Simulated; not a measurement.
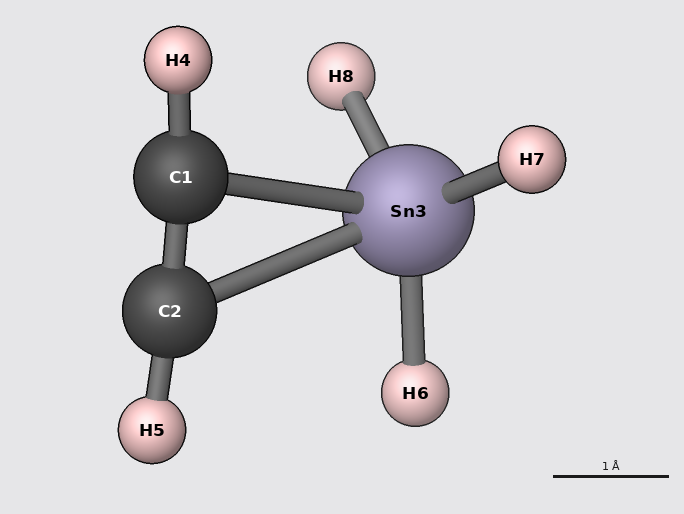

The view is orthographic, and the bar gives the scale. State: charge +1, singlet. The computed structure is the end point of a PBE0-D4/def2-TZVP optimisation. No frequency run is at hand to confirm it as a minimum.

Write Cartesian coordinates in Å in the frame of the picture: x to the right, y up, z towards the viewer, origin at the mean of the atomic positions.

```xyz
8
C2H5Sn
C   -1.02   0.44   0.88
C   -1.12  -0.73   0.59
Sn   0.97   0.14  -0.67
H   -1.04   1.46   1.21
H   -1.27  -1.77   0.38
H    1.03  -1.45  -1.22
H    2.05   0.59   0.55
H    0.38   1.32  -1.72
```

Run time: the PBE0-D4/def2-TZVP run behind this (8 atoms in its input) took 49 s of wall time on 2 threads of Arm Neoverse V2. The host was shared, so the time is rough. The program was a development build.
